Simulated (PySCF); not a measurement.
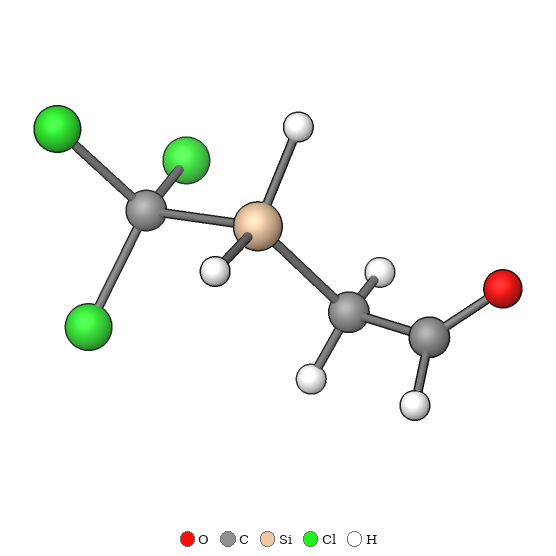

The computed structure is the end point of a GFN2-xTB optimisation. No frequency run is at hand to confirm it as a minimum. Properties computed with B3LYP/def2-SVPD, gas phase (PySCF 2.14.0). Excitations: vertical, linear response.

Predict the main results.

The species is C3H5Cl3OSi (`O=CC[SiH2]C(Cl)(Cl)Cl`).
- dipole moment: 1.69 D
- HOMO energy (Kohn–Sham orbital): −7.59 eV
- LUMO energy (Kohn–Sham orbital): −1.64 eV
- HOMO–LUMO gap: 5.95 eV
- mean static polarisability: 108.5 bohr³
- lowest vertical singlet excitation: 4.24 eV
- its oscillator strength: 0.003
- brightest of the 8 lowest singlets: 6.38 eV
- its oscillator strength: 0.04

The geometry is semi-empirical. Around Si such bond lengths and angles can be off by a tenth of an ångström or more and by several degrees, and values that hang on the shape move with them.

Run time: the TDDFT B3LYP/def2-SVPD run behind this (13 atoms in its input) took 90 s of wall time on one thread of Arm Neoverse N1, with a peak memory of 0.92 GiB. The host was shared, so the time is rough.
